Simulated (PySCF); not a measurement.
**Geometry relaxation of C$_{4}$H$_{5}$B**

System: C$_{4}$H$_{5}$B.
Method: PBE0-D3(BJ)/def2-SVP geometry optimisation, gas phase (PySCF 2.14.0).

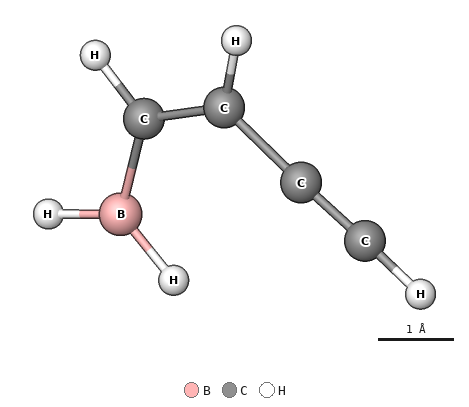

Figure 1. The structure as given in the input (ball-and-stick view, seen at a tilt).

### The input
```
{"job": {"xc": "PBE0", "basis": "def2-SVP", "d3": "d3bj", "grid": 1, "shake": 0.01, "kind": "geom"}, "charge": 0, "multiplicity": 1}
B     -1.040870    -1.373590     0.412220
C     -1.185180     0.181340     0.435230
C     -0.170170     1.042670     0.281690
C      1.220780     0.667910     0.084900
C      2.345180     0.395330    -0.097090
H     -0.022960    -1.849270     0.246710
H     -2.008350    -2.009810     0.547670
H     -2.135420     0.653030     0.580560
H     -0.304580     2.126290     0.343040
H      3.352020     0.145170    -0.227210
```

The first line tells a small driver script what to run in PySCF; the rest is the geometry in Å.

Run on 1 CPU thread, shared host.

Run as:
```bash
OMP_NUM_THREADS=1 python <driver script> task.json out
```

### What the program printed
```
step   0  E = -179.79724366  max force = 0.113761
step   1  E = -179.80689247  max force = 0.013026
step   2  E = -179.80702586  max force = 0.003670
step   3  E = -179.80719086  max force = 0.002595
step   4  E = -179.80729311  max force = 0.001295
step   5  E = -179.80730997  max force = 0.001137
step   6  E = -179.80732105  max force = 0.000482
step   7  E = -179.80732564  max force = 0.000344
optimisation converged
```

### Trajectory as extended XYZ (Å, eV, eV/Å), 8 frames, from step=0 to step=7
```
10
Properties=species:S:1:pos:R:3:forces:R:3 step=0 energy=-4892.53220
B    -1.0409   -1.3736    0.4122   -1.0688   2.0204   0.0762
C    -1.1852    0.1813    0.4352    0.1468  -1.0624  -0.0634
C    -0.1702    1.0427    0.2817    2.0847   0.0482  -0.0600
C     1.2208    0.6679    0.0849   -5.8498   1.3450   0.7793
C     2.3452    0.3953   -0.0971    3.7367  -0.8398  -0.5228
H    -0.0230   -1.8493    0.2467    1.7730  -0.8758  -0.2551
H    -2.0084   -2.0098    0.5477   -0.8496  -0.7371   0.1567
H    -2.1354    0.6530    0.5806   -0.9284   0.2578   0.1557
H    -0.3046    2.1263    0.3430   -0.2321   0.1391  -0.0651
H     3.3520    0.1452   -0.2272    1.1874  -0.2954  -0.2015
10
Properties=species:S:1:pos:R:3:forces:R:3 step=1 energy=-4892.79476
B    -1.2068   -1.1305    0.0732    0.3234  -0.2894   0.1338
C    -1.2590    0.3924    0.2629   -0.1634   0.3219  -0.0403
C    -0.1804    1.2159    0.1423   -0.2899  -0.0289  -0.1147
C     1.1388    0.8088   -0.1705    0.6698  -0.0965   0.0905
C     2.3064    0.5215   -0.3746   -0.4644   0.1324   0.0266
H    -0.1307   -1.6676   -0.1327   -0.2771   0.0832  -0.0228
H    -2.2048   -1.8075    0.1763    0.0104   0.0353  -0.0662
H    -2.2101    0.8979    0.4900    0.1455  -0.0726   0.0052
H    -0.3143    2.3012    0.2739    0.0699  -0.0858   0.0097
H     3.3306    0.2497   -0.5566   -0.0244   0.0003  -0.0218
10
Properties=species:S:1:pos:R:3:forces:R:3 step=2 energy=-4892.79839
B    -1.2380   -1.1526    0.0958    0.0171  -0.0403  -0.0949
C    -1.2558    0.3807    0.2585    0.1684  -0.0602  -0.0251
C    -0.1671    1.1861    0.1232   -0.0884   0.1648   0.0512
C     1.1732    0.8190   -0.1655   -0.0323  -0.1887   0.0807
C     2.3456    0.5713   -0.3686   -0.0719   0.0154  -0.0416
H    -0.2102   -1.7432   -0.1506   -0.0151   0.0816   0.0351
H    -2.2649   -1.7837    0.1909   -0.0091  -0.0067   0.0351
H    -2.1896    0.9039    0.4957    0.0178  -0.0182  -0.0127
H    -0.3000    2.2679    0.2616    0.0137   0.0464  -0.0247
H     3.3763    0.3324   -0.5569   -0.0003   0.0059  -0.0033
10
Properties=species:S:1:pos:R:3:forces:R:3 step=3 energy=-4892.80288
B    -1.1894   -1.1342    0.0922   -0.1335   0.0608  -0.1081
C    -1.2614    0.3990    0.2594    0.0527  -0.0646   0.0317
C    -0.1880    1.2227    0.1306    0.0576  -0.1058   0.0376
C     1.1401    0.8065   -0.1499   -0.0869   0.1099   0.0568
C     2.2996    0.5196   -0.3626    0.1324  -0.0226  -0.0728
H    -0.1430   -1.6769   -0.1602    0.0609   0.0075   0.0313
H    -2.1930   -1.8028    0.1770   -0.0104  -0.0099   0.0527
H    -2.2071    0.8952    0.4968   -0.0652   0.0127  -0.0125
H    -0.3073    2.3064    0.2635   -0.0123   0.0179  -0.0241
H     3.3192    0.2462   -0.5627    0.0047  -0.0059   0.0073
10
Properties=species:S:1:pos:R:3:forces:R:3 step=4 energy=-4892.80566
B    -1.2145   -1.1408    0.0851    0.0647   0.0087   0.0345
C    -1.2572    0.3904    0.2573   -0.0643   0.0349   0.0084
C    -0.1776    1.2089    0.1416    0.0014  -0.0314  -0.0649
C     1.1535    0.8088   -0.1463    0.0024   0.0010   0.0666
C     2.3159    0.5361   -0.3688    0.0076   0.0025  -0.0407
H    -0.1601   -1.6850   -0.1389   -0.0041  -0.0344  -0.0188
H    -2.2224   -1.8026    0.1804    0.0044   0.0189  -0.0097
H    -2.2021    0.8974    0.4823   -0.0137   0.0106   0.0002
H    -0.3036    2.2936    0.2666    0.0007  -0.0087   0.0200
H     3.3378    0.2751   -0.5752    0.0011  -0.0020   0.0043
10
Properties=species:S:1:pos:R:3:forces:R:3 step=5 energy=-4892.80612
B    -1.2088   -1.1373    0.0865   -0.0289  -0.0241   0.0245
C    -1.2630    0.3936    0.2575    0.0430  -0.0269  -0.0201
C    -0.1788    1.2058    0.1408   -0.0206   0.0584  -0.0160
C     1.1532    0.8063   -0.1443    0.0042  -0.0276   0.0437
C     2.3154    0.5345   -0.3700   -0.0175   0.0092  -0.0280
H    -0.1577   -1.6880   -0.1394   -0.0021   0.0140  -0.0072
H    -2.2171   -1.7979    0.1812   -0.0032  -0.0059  -0.0041
H    -2.2091    0.9004    0.4803    0.0190  -0.0024  -0.0027
H    -0.3016    2.2904    0.2696    0.0060   0.0055   0.0049
H     3.3371    0.2740   -0.5780    0.0003  -0.0003   0.0050
10
Properties=species:S:1:pos:R:3:forces:R:3 step=6 energy=-4892.80642
B    -1.2105   -1.1404    0.0894   -0.0122   0.0059  -0.0161
C    -1.2585    0.3918    0.2556    0.0001   0.0034   0.0005
C    -0.1780    1.2088    0.1393    0.0130  -0.0096   0.0075
C     1.1544    0.8083   -0.1421   -0.0041  -0.0001   0.0228
C     2.3161    0.5369   -0.3703    0.0027   0.0010  -0.0248
H    -0.1635   -1.6958   -0.1421    0.0098   0.0073   0.0030
H    -2.2221   -1.7961    0.1843   -0.0017  -0.0025   0.0095
H    -2.2040    0.8991    0.4784   -0.0058  -0.0030  -0.0012
H    -0.3017    2.2929    0.2711   -0.0035  -0.0009  -0.0068
H     3.3375    0.2765   -0.5793    0.0017  -0.0018   0.0055
10
Properties=species:S:1:pos:R:3:forces:R:3 step=7 energy=-4892.80655
B    -1.2104   -1.1390    0.0889    0.0010   0.0074  -0.0037
C    -1.2599    0.3930    0.2555   -0.0068  -0.0020   0.0020
C    -0.1781    1.2086    0.1412    0.0052  -0.0045  -0.0026
C     1.1539    0.8065   -0.1399   -0.0044   0.0017   0.0161
C     2.3146    0.5341   -0.3716    0.0042   0.0008  -0.0177
H    -0.1598   -1.6880   -0.1416    0.0021  -0.0068  -0.0012
H    -2.2194   -1.7986    0.1853    0.0017   0.0011   0.0041
H    -2.2058    0.8999    0.4772   -0.0028   0.0030  -0.0016
H    -0.3010    2.2930    0.2711   -0.0015   0.0006   0.0002
H     3.3355    0.2725   -0.5819    0.0012  -0.0013   0.0044
```

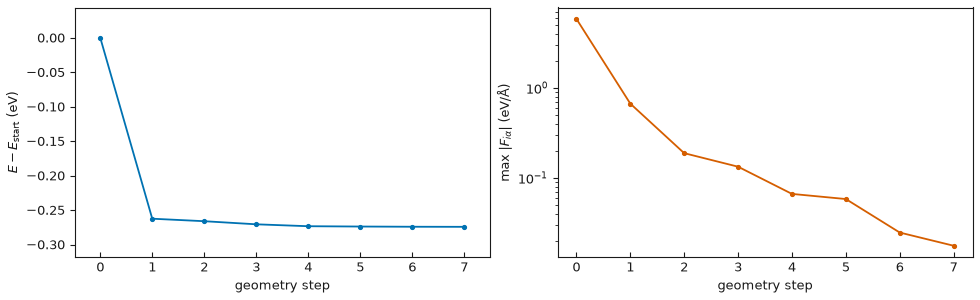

Figure 2. Progress of the relaxation, step by step (steps are counted from 0).

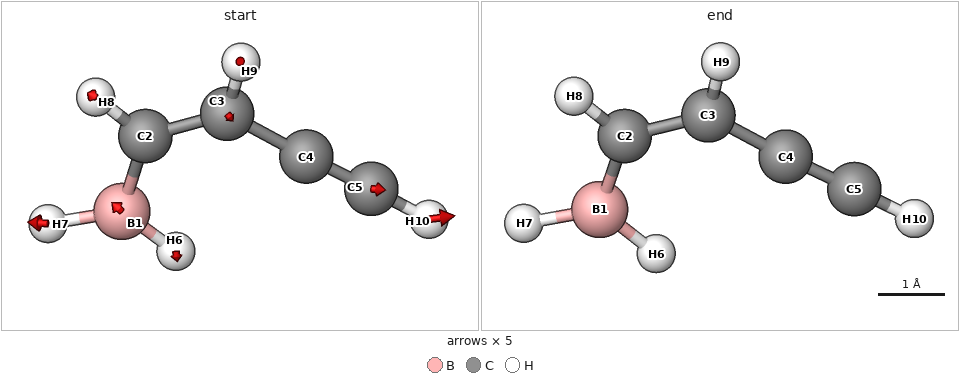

Figure 3. Before (left) and after (right) the relaxation, at one scale (ball-and-stick view, seen at a tilt). The red arrows give the displacements, magnified 5 times. The energy falls by 0.274 eV in 7 geometry steps. The largest force component goes from 5.8 to 0.018 eV/Å. H10 moves most after the best rigid fit: 0.083 Å. Largest moves by element: H 0.083 Å, C 0.048 Å, B 0.047 Å. Among the contacts that change: B1–H6 1.136 → 1.208 Å, B1–H7 1.166 → 1.209 Å, C4–C5 1.171 → 1.215 Å, C3–C4 1.454 → 1.419 Å. Among the angles that change: C2–C3–H9 122.5° → 119.5°, C2–B1–H7 117.7° → 120.4°, H6–B1–H7 122.2° → 119.6°. (Atoms are counted from 1 in the order of the input.)

### Summary

```csv
quantity,value
outcome,converged
total energy,−179.807326 hartree
dipole moment,1.40 D
point group,Cs
wall time,22 s
peak memory,0.37 GiB
```

Hardware used: one thread of Arm Neoverse V1. The machine was shared with other jobs.
